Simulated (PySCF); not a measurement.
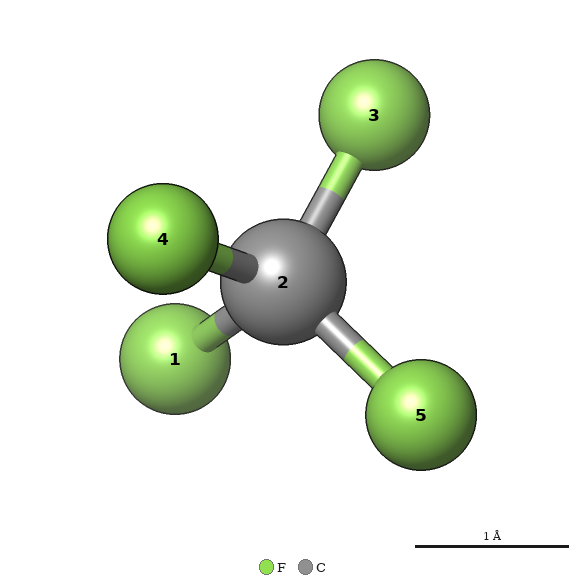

Orthographic view with a scale bar. The computed structure is the end point of a PBE0-D3(BJ)/def2-SVP optimisation. No frequency run is at hand to confirm it as a minimum.

Give an XYZ file in the frame of the picture: x to the right, y up, z towards the viewer, origin at the mean of the atomic positions.

```xyz
5
CF4
F   -0.71  -0.51  -0.98
C    0.00   0.00   0.00
F    0.60   1.10  -0.41
F   -0.79   0.28   1.01
F    0.91  -0.87   0.38
```

Timing: the PBE0-D3(BJ)/def2-SVP geometry optimisation behind this (5 atoms in its input) needed 9.6 s of wall time on one thread of Arm Neoverse V1, with a peak memory of 0.29 GiB. The host was shared with other jobs, which can slow a run.
